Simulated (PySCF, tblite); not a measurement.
# C₂H₇Ga: infrared bands, NMR shifts, spin-spin couplings, electronic excitations, core binding energies and K edges in gas and solvents

Aim: compute the infrared bands, NMR shifts, spin-spin couplings, electronic excitations, core binding energies and K edges of C₂H₇Ga (`C[CH2][GaH2]`), and see what a dielectric continuum does where one was used.

Computed with tblite 0.8.0 and PySCF 2.14.0, with density-fitted response routines of our own, on a single molecule, in the gas phase or a continuum. Atoms are numbered from 0 throughout.

## Step 1: The molecule as given

10 atoms, charge 0, multiplicity 1; geometry from: force field or distance geometry start.

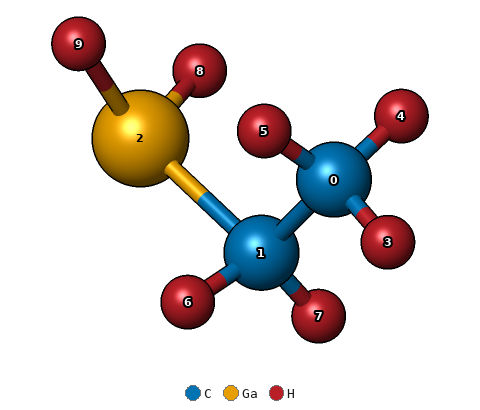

The starting geometry (carbon blue, gallium amber, hydrogen red), atoms numbered; sticks join atoms by distance.

## Step 2: Geometry optimisation with GFN2-xTB

Job settings and geometry (Å):

```
{"job": {"kind": "relax", "xc": "GFN2-xTB", "basis": "xTB"}, "charge": 0, "multiplicity": 1}
C     -0.958400     0.202600     0.623700
C     -0.359000    -0.434200    -0.611400
Ga     1.695200    -0.138900    -0.616800
H     -2.085800     0.214800     0.555800
H     -0.716000    -0.325400     1.570100
H     -0.593800     1.259100     0.618100
H     -0.529400     0.248500    -1.473500
H     -0.772700    -1.425200    -0.810200
H      2.342800    -1.040800     0.242900
H      1.986000     1.444000    -0.121300
```

The run is started by

```bash
> OMP_NUM_THREADS=1 python probes_run.py task.json out
```

The driver reads the jobs from task.json and runs them one after another.

The program printed:

```text
step      E/eV     max force
  0    -243.92796    3.282
  1    -244.19738    1.638
  2    -244.37105    1.243
  3    -244.48913    1.421
  4    -244.57752    1.529
  5    -244.66841    1.333
  6    -244.73770    0.734
  7    -244.76506    0.282
  8    -244.77278    0.215
  9    -244.77691    0.212
 10    -244.78478    0.199
 11    -244.78943    0.165
 12    -244.79221    0.116
 13    -244.79409    0.120
 14    -244.79659    0.136
 15    -244.79935    0.147
 16    -244.80201    0.165
 17    -244.80444    0.178
 18    -244.80721    0.187
 19    -244.81056    0.176
 20    -244.81416    0.221
 21    -244.81760    0.193
 22    -244.82095    0.184
 23    -244.82421    0.195
 24    -244.82728    0.175
 25    -244.83057    0.232
 26    -244.83409    0.211
 27    -244.83712    0.126
 28    -244.83897    0.106
 29    -244.83992    0.087
 30    -244.84071    0.089
 31    -244.84171    0.097
 32    -244.84266    0.084
 33    -244.84323    0.048
 34    -244.84349    0.037
 35    -244.84366    0.036
 36    -244.84382    0.037
 37    -244.84393    0.024
 38    -244.84399    0.023
 39    -244.84404    0.021
 40    -244.84413    0.028
 41    -244.84425    0.040
 42    -244.84440    0.035
 43    -244.84452    0.029
 44    -244.84462    0.034
 45    -244.84475    0.043
 46    -244.84499    0.069
 47    -244.84539    0.081
 48    -244.84595    0.078
 49    -244.84660    0.084
 50    -244.84727    0.068
 51    -244.84799    0.107
 52    -244.84878    0.105
 53    -244.84944    0.054
 54    -244.84982    0.057
 55    -244.85021    0.061
 56    -244.85093    0.127
 57    -244.85165    0.226
 58    -244.85363    0.218
 59    -244.85621    0.136
 60    -244.85959    0.137
 61    -244.86074    0.132
 62    -244.86241    0.135
 63    -244.86400    0.156
 64    -244.86461    0.082
 65    -244.86574    0.087
 66    -244.86703    0.094
 67    -244.86821    0.084
 68    -244.87020    0.112
 69    -244.87258    0.114
 70    -244.87536    0.082
 71    -244.87662    0.089
 72    -244.87432    0.176
 73    -244.87782    0.055
 74    -244.87804    0.058
 75    -244.87826    0.033
 76    -244.87851    0.039
 77    -244.87901    0.052
 78    -244.87970    0.067
 79    -244.88025    0.062
 80    -244.88071    0.050
 81    -244.88096    0.031
 82    -244.88107    0.030
 83    -244.88114    0.025
 84    -244.88120    0.017
 85    -244.88124    0.010
 86    -244.88125    0.005
```

Along the way: (not every step is listed)

| step | energy from step 0 (eV) | largest force (eV/Å) |
| --- | --- | --- |
| 0 | 0.0000 | 3.2817 |
| 1 | -0.2694 | 1.6380 |
| 2 | -0.4431 | 1.2433 |
| 3 | -0.5612 | 1.4214 |
| 4 | -0.6496 | 1.5291 |
| 5 | -0.7404 | 1.3334 |
| 6 | -0.8097 | 0.7335 |
| 7 | -0.8371 | 0.2820 |
| 8 | -0.8448 | 0.2154 |
| 15 | -0.8714 | 0.1473 |
| 22 | -0.8930 | 0.1840 |
| 29 | -0.9120 | 0.0868 |
| 36 | -0.9159 | 0.0366 |
| 43 | -0.9166 | 0.0289 |
| 50 | -0.9193 | 0.0679 |
| 57 | -0.9237 | 0.2259 |
| 64 | -0.9366 | 0.0822 |
| 71 | -0.9487 | 0.0889 |
| 78 | -0.9517 | 0.0675 |
| 81 | -0.9530 | 0.0307 |
| 82 | -0.9531 | 0.0305 |
| 83 | -0.9532 | 0.0253 |
| 84 | -0.9532 | 0.0171 |
| 85 | -0.9533 | 0.0104 |
| 86 | -0.9533 | 0.0047 |

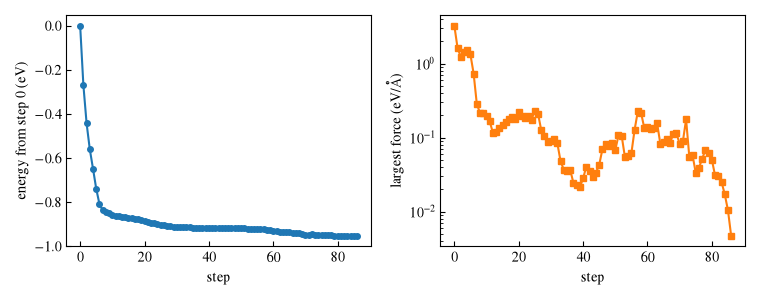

Energy and largest force along the relaxation.

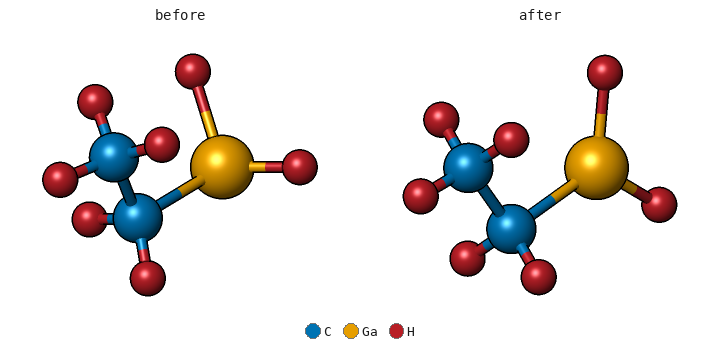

The geometry before (left) and after (right).

Close pairs (by a distance rule), those that changed most:

| bond | before (Å) | after (Å) | change (Å) |
| --- | --- | --- | --- |
| Ga2–H8 | 1.404 | 1.590 | +0.185 |
| Ga2–H9 | 1.684 | 1.587 | -0.097 |
| C0–H3 | 1.130 | 1.090 | -0.039 |
| C1–Ga2 | 2.075 | 2.041 | -0.034 |
| C0–H5 | 1.118 | 1.093 | -0.025 |
| C0–C1 | 1.513 | 1.534 | +0.021 |
| C0–H4 | 1.111 | 1.093 | -0.018 |
| C1–H6 | 1.113 | 1.097 | -0.016 |

The next job starts from the end point, and lists it.

## Step 3: Infrared spectrum with GFN2-xTB

Job settings and geometry (Å):

```
{"job": {"kind": "ir", "xc": "GFN2-xTB", "basis": "xTB"}, "charge": 0, "multiplicity": 1}
C     -1.107385     0.392817     0.513656
C     -0.353602    -0.473440    -0.503630
Ga     1.642231    -0.123661    -0.256442
H     -2.187066     0.274168     0.422343
H     -0.817478     0.124694     1.532310
H     -0.864320     1.448406     0.368728
H     -0.677371    -0.227238    -1.522276
H     -0.594640    -1.532790    -0.353503
H      2.839039    -0.822911    -1.034876
H      2.129475     0.944608     0.811162
```

The program printed:

```text
mode    cm-1     km/mol
  1      46.9      0.00
  2     147.9      1.55
  3     188.5      0.22
  4     373.5    110.42
  5     405.0    140.64
  6     496.2     62.53
  7     608.5    116.09
  8     709.7    450.41
  9     906.2      4.50
 10     967.8     18.63
 11    1030.5      6.97
 12    1192.1     17.75
 13    1207.1      4.57
 14    1403.5      2.29
 15    1452.2      4.21
 16    1482.8      0.54
 17    1488.3      4.09
 18    1524.9    318.58
 19    1574.6    818.20
 20    2889.0     33.92
 21    2905.3     34.70
 22    2964.2     30.92
 23    2973.3     21.93
 24    2999.1     52.06
```

The strongest bands and the atoms that carry them (share of the mass-weighted mode):

| cm⁻¹ | km/mol | atoms |
| --- | --- | --- |
| 374 | 110.4 | H8 38 %, H9 30 %, Ga2 12 % |
| 405 | 140.6 | H9 44 %, H8 40 % |
| 496 | 62.5 | C1 59 %, Ga2 14 % |
| 608 | 116.1 | H7 34 %, H6 33 %, C1 16 % |
| 710 | 450.4 | H9 51 %, H8 46 % |
| 1525 | 318.6 | H8 58 %, H9 38 % |
| 1575 | 818.2 | H9 58 %, H8 40 % |
| 2999 | 52.1 | H3 92 % |

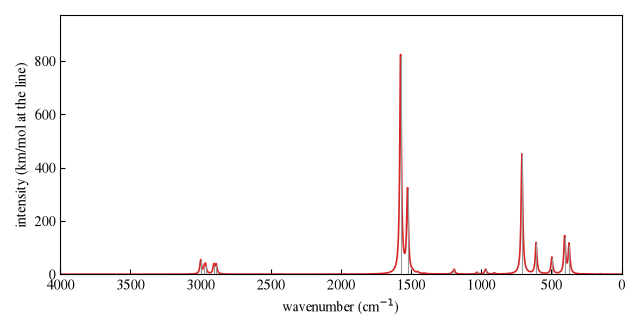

The infrared spectrum from these modes, unscaled. Lines are broadened to a width of 14 cm⁻¹ (Lorentzian).

## Step 4: Relaxing the molecule at PBE0-D3(BJ)/def2-SVP

Job settings and geometry (Å):

```
{"job": {"xc": "PBE0", "basis": "def2-SVP", "d3": "d3bj", "grid": 1, "shake": 0.01, "kind": "geom"}, "charge": 0, "multiplicity": 1}
C     -1.086980     0.367260     0.517840
C     -0.359280    -0.477970    -0.505790
Ga     1.622030    -0.125980    -0.265090
H     -2.153840     0.276430     0.418820
H     -0.820290     0.118010     1.521760
H     -0.868230     1.453230     0.366340
H     -0.667790    -0.229240    -1.522030
H     -0.579180    -1.527340    -0.358560
H      2.837210    -0.817510    -1.015530
H      2.126780     0.942170     0.821190
```

The program printed:

```text
step   0  E = -2004.59209510  max force = 0.022682
step   1  E = -2004.59711966  max force = 0.004872
step   2  E = -2004.59744731  max force = 0.003575
step   3  E = -2004.59755138  max force = 0.000992
step   4  E = -2004.59756082  max force = 0.000310
optimisation converged
```

Wall time 25 s (1 thread of Arm Neoverse N1, shared host); peak memory 0.39 GiB.

Step by step:

| step | energy from step 0 (eV) | largest force component (eV/Å) |
| --- | --- | --- |
| 0 | 0.0000 | 1.1664 |
| 1 | -0.1367 | 0.2505 |
| 2 | -0.1456 | 0.1838 |
| 3 | -0.1485 | 0.0510 |
| 4 | -0.1487 | 0.0159 |

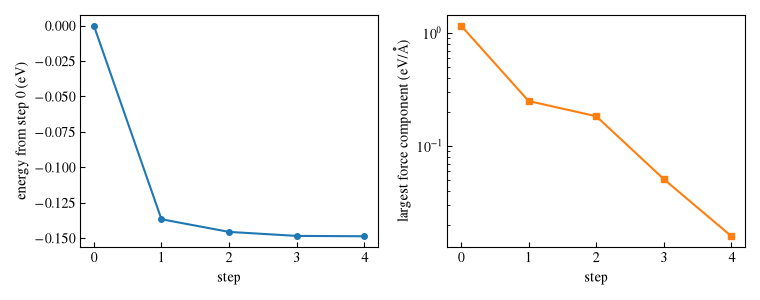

Energy and force, step by step.

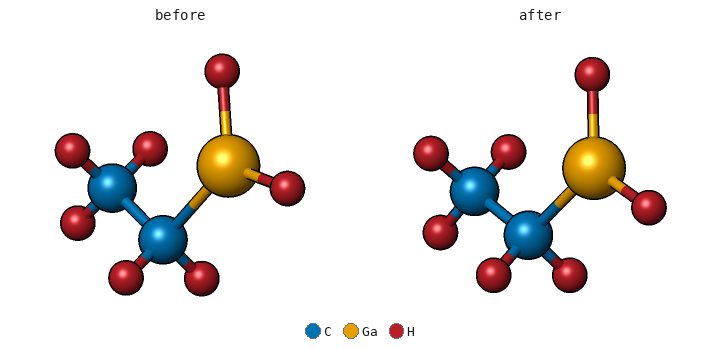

Before and after, at one scale.

Distances of close pairs at the start and the end, largest changes first:

| bond | before (Å) | after (Å) | change (Å) |
| --- | --- | --- | --- |
| C1–Ga2 | 2.027 | 1.975 | -0.052 |
| C0–H4 | 1.068 | 1.102 | +0.034 |
| C0–H3 | 1.075 | 1.103 | +0.028 |
| Ga2–H9 | 1.605 | 1.578 | -0.027 |
| C1–H7 | 1.082 | 1.105 | +0.023 |
| C0–H5 | 1.118 | 1.102 | -0.017 |
| C1–H6 | 1.091 | 1.106 | +0.015 |
| C0–C1 | 1.514 | 1.525 | +0.011 |

The final coordinates are the input of the step that follows.

| at the end point | value |
| --- | --- |
| rotational constants (GHz, main isotopes) | 26.024, 3.551, 3.250 |
| dipole moment (D) | 0.77 |

## Step 5: Shielding tensors: PBE0/pcSseg-1

Job settings and geometry (Å):

```
{"job": {"kind": "nmr", "xc": "PBE0", "basis": "pcSseg-1"}, "charge": 0, "multiplicity": 1}
C     -1.146811     0.399604     0.526805
C     -0.273753    -0.402721    -0.431974
Ga     1.676320    -0.137190    -0.265853
H     -2.222126     0.214489     0.365807
H     -0.931468     0.151909     1.578513
H     -0.982976     1.483675     0.419843
H     -0.533808    -0.183203    -1.484234
H     -0.459186    -1.487415    -0.326461
H      2.667598    -0.967599    -1.168324
H      2.256620     0.907487     0.764602
```

Method: GIAO PBE0/pcSseg-1 NMR shielding, non-relativistic, gas phase.

The program printed:

```text
coarse grid: 35080 points
cycle   1  E = -2004.5947097986  dE = -5.954e-01  |g| = 9.817e-01  |ddm| = 2.715e+00
cycle   2  E = -2004.5338303269  dE =  6.088e-02  |g| = 1.153e+00  |ddm| = 1.059e+00
cycle   3  E = -2004.6819695738  dE = -1.481e-01  |g| = 7.344e-02  |ddm| = 6.777e-01
cycle   4  E = -2004.6828081898  dE = -8.386e-04  |g| = 2.746e-02  |ddm| = 7.511e-02
cycle   5  E = -2004.6829886294  dE = -1.804e-04  |g| = 3.412e-03  |ddm| = 2.457e-02
cycle   6  E = -2004.6829911963  dE = -2.567e-06  |g| = 5.165e-04  |ddm| = 3.162e-03
final grid: 73312 points
cycle   7  E = -2004.6829850584  dE = -2.510e-08  |g| = 4.314e-04  |ddm| = 8.457e-04
cycle   8  E = -2004.6829850531  dE =  5.376e-09  |g| = 4.606e-04  |ddm| = 6.872e-04
cycle   9  E = -2004.6829851051  dE = -5.205e-08  |g| = 3.378e-05  |ddm| = 3.332e-04
cycle  10  E = -2004.6829851054  dE = -2.669e-10  |g| = 3.139e-06  |ddm| = 3.291e-05
converged SCF energy = -2004.6829851054

GIAO shielding tensors (ppm)
atom      isotropic    diamagn.    paramagn.     s11        s22        s33       span
  0 C      171.678     245.683     -74.005    160.900    168.380    185.755     24.856
  1 C      168.235     251.290     -83.056    143.416    179.139    182.149     38.733
  2 Ga    1067.130    2637.487   -1570.356    771.155   1047.739   1382.497    611.343
  3 H       29.798      28.513       1.285     24.571     27.680     37.145     12.574
  4 H       30.002      29.633       0.369     25.801     28.090     36.117     10.316
  5 H       29.961      29.638       0.323     25.709     28.150     36.024     10.315
  6 H       30.485      30.347       0.138     25.627     29.441     36.386     10.759
  7 H       30.374      30.389      -0.015     25.521     29.413     36.188     10.667
  8 H       24.992      27.581      -2.590     19.692     21.502     33.781     14.089
  9 H       24.939      27.687      -2.747     20.059     21.584     33.174     13.115
```

It took 13 s on 1 thread of Arm Neoverse N1, shared host; peak memory 0.52 GiB.

The references, computed at this level on geometries of the same kind, shield at (ppm): ¹H TMS 31.27, ¹³C TMS 184.4, ⁷¹Ga GaH4- 1710. Their shielding less the atom's gives the shift. The references are single molecules in the gas phase. Shifts against hydride references such as AlH4− lie on their own scale. Atoms listed in one row are averaged.

| atoms | environment | σ (ppm) | δ (ppm) |
| --- | --- | --- | --- |
| C1 | sp3 CH2 bonded to Ga | 168.2 | 16.2 |
| C0 | methyl carbon | 171.7 | 12.7 |
| H8, H9 | hydrogen on a Ga bonded to C | 24.97 | 6.30 |
| H3, H4, H5 | hydrogen on a methyl carbon | 29.92 | 1.35 |
| H6, H7 | hydrogen on an sp3 CH2 bonded to Ga | 30.43 | 0.84 |
| Ga2 | Ga bonded to C, 2 H | 1067 | 643 |

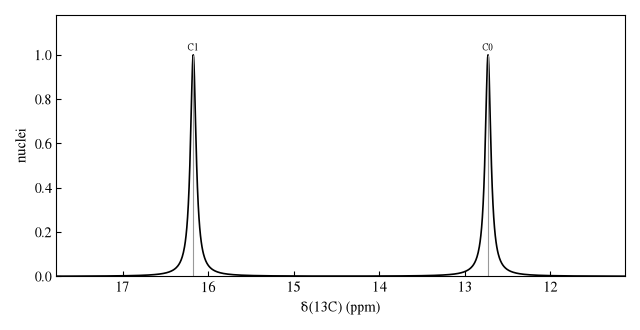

¹³C lines at the computed shifts, without couplings. Lines are broadened to a width of 0.08 ppm (Lorentzian).

The run also stored atomic charges by several schemes (e):

| atoms | Mulliken | IAO | Hirshfeld | ESP fit |
| --- | --- | --- | --- | --- |
| C0 | -0.27 | -0.40 | -0.12 | -0.02 |
| C1 | -0.66 | -0.56 | -0.19 | -0.14 |
| Ga2 | 0.53 | 0.56 | 0.43 | 0.72 |

ESP fit charges:

| atom | value (e) |
| --- | --- |
| C0 | -0.02 |
| C1 | -0.14 |
| Ga2 | 0.72 |
| H3 | 0.02 |
| H4 | -0.01 |
| H5 | -0.01 |
| H6 | 0.00 |
| H7 | 0.00 |
| H8 | -0.29 |
| H9 | -0.28 |

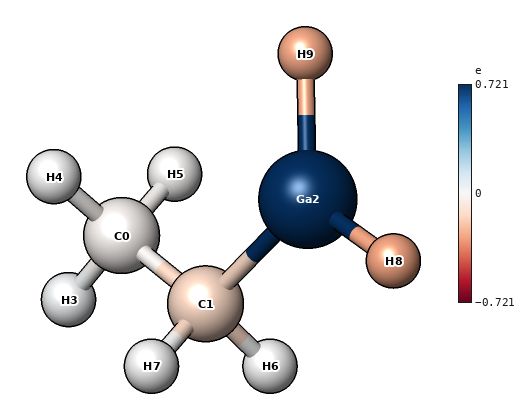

ESP fit charges, as colours on the atoms.

Mayer bond orders: C0–C1 1.03, C1–Ga2 0.86.

(Continued in part 2 of 3.)
